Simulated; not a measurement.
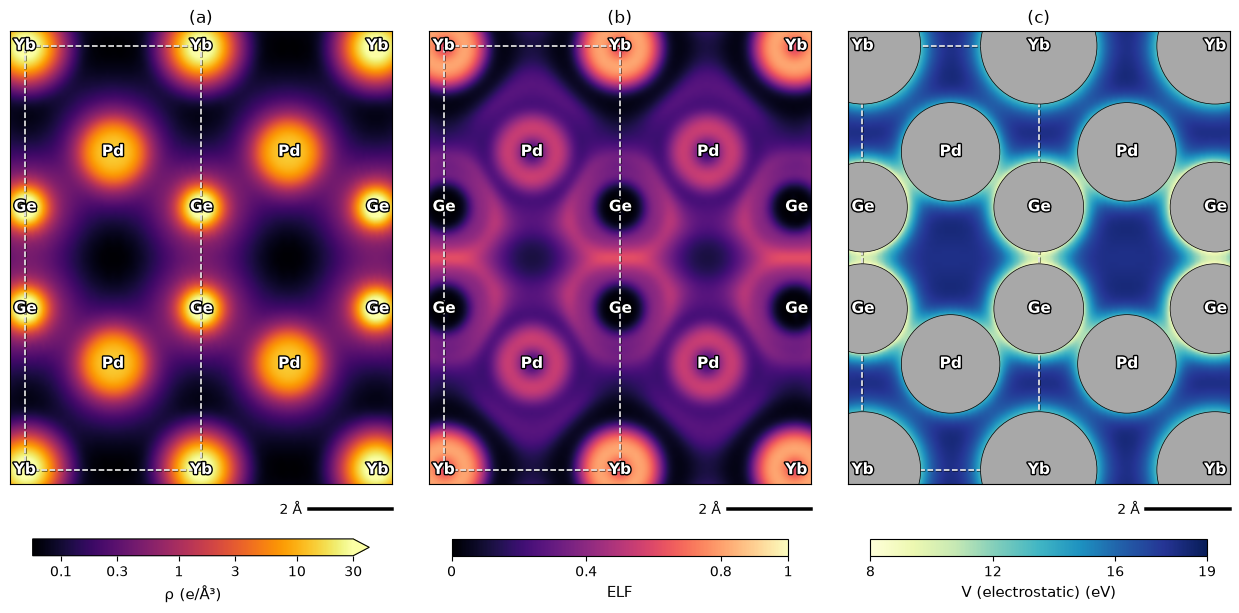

The picture shows: YbGe₂Pd₂. (a) valence charge density (pseudo); (b) ELF; (c) electrostatic potential (local pseudopotential plus Hartree) felt by an electron on the (100) plane of the conventional cell. Grey discs cover the atomic cores in the potential map.

Space group I4/mmm; started from the ThCr2Si2 prototype; computed pressure about 3 GPa in this cell; computed without spin polarisation; no Hubbard U on the f states and no spin–orbit coupling.

Theory: DFT PBE, scalar-relativistic, plane waves, PAW.

Input file:

```
crystal:
  lattice:
    - [-2.1207991789, 2.1207991789, 5.1012006563]
    - [2.1207991789, -2.1207991789, 5.1012006563]
    - [2.1207991789, 2.1207991789, -5.1012006563]
  atoms:
    - { symbol: Yb, position: [0.0, 0.0, 0.0] }
    - { symbol: Pd, position: [0.75, 0.25, 0.5] }
    - { symbol: Pd, position: [0.25, 0.75, 0.5] }
    - { symbol: Ge, position: [0.3801594475, 0.3801594475, 0.0] }
    - { symbol: Ge, position: [0.6198405525, 0.6198405525, 0.0] }
basis:
  ecutwfc: 420
  ecutrho_ratio: 4
kpoints:
  mp_grid: { grid: [10, 10, 10] }
hamiltonian:
  xc: pbe
scf:
  occupations: { method: gaussian, width: 0.05 }
output:
  forces: true
  stress: true
  eigenvalues: true
  eigenstates:
    nscf_kmesh: { grid: [14, 14, 14] }
    de_dk: true
    e_range: [-2.5, 2.5]
  write_density: true
  write_potential: true
  elf: true
  volumetric_format: npy
```

Launched as:

```sh
dft run input.yaml --threads 8 --pin off --max-ram 15360MiB --backend cpu --events-out ev --progress --plain --runs-dir out
```

Below, planes, directions and counts refer to the conventional cell (a = 4.24 Å, b = 4.24 Å, c = 10.20 Å, α = 90.00°, β = 90.00°, γ = 90.00°).

Interpret the plot.

Answer. Atoms in the plane: Yb, Pd and Ge.
Ge–Ge (2.45 Å): the density is about 0.46 e/Å³ at the midpoint; the ELF peaks at about 0.60 between the atoms.
Ge–Pd (2.50 Å): ρ at the midpoint is about 0.44 e/Å³; the ELF is about 0.30 at the midpoint (no shared electron pair shows on this line).
Yb–Pd (3.32 Å): ρ at the midpoint is about 0.12 e/Å³; the ELF is about 0.15 at the midpoint (no localised pair shows between them).
Between the atoms the lowest density in this plane is 0.06 e/Å³.
The features right at Yb and Pd lie inside the PAW spheres, where the map follows smoothed inner orbitals and isn't to be read closely.
Outside the cores the potential energy rises away from the atoms and is highest about 1.9 Å from the nearest atoms; its zero is arbitrary.

The PBE single point behind this (5 atoms in its input) needed 12 s on 8 threads of Arm Neoverse V2, with a peak memory of 1.1 GiB. The host was shared with other jobs. The program was a development build.
